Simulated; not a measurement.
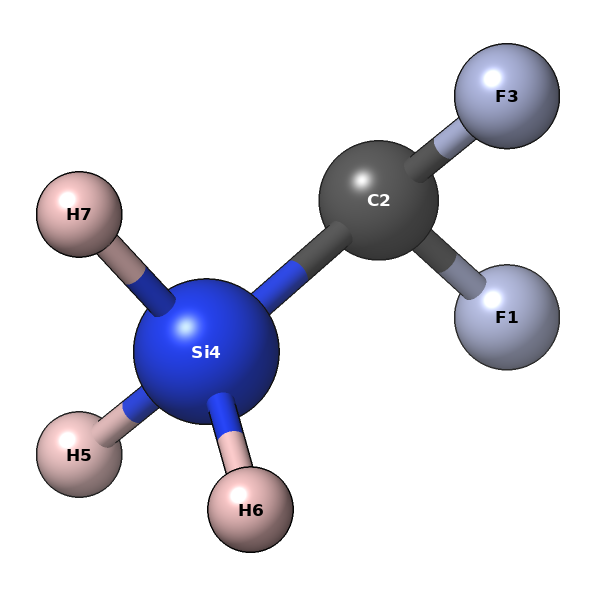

The species has charge −1 and is a spin singlet. Computed geometry: PBE0-D4/def2-TZVPD optimisation. No frequency run is at hand to confirm it as a minimum.

Question: What is the geometry at C2?

Answer: C2 has 3 neighbours (F1 at 1.42, F3 at 1.42, Si4 at 1.88 Å); the arrangement is trigonal pyramidal.

Time and hardware: the PBE0-D4/def2-TZVPD run behind this (7 atoms in its input) took 26 s of wall time on 2 threads of Arm Neoverse V2. The host was shared, and the program was a development build.
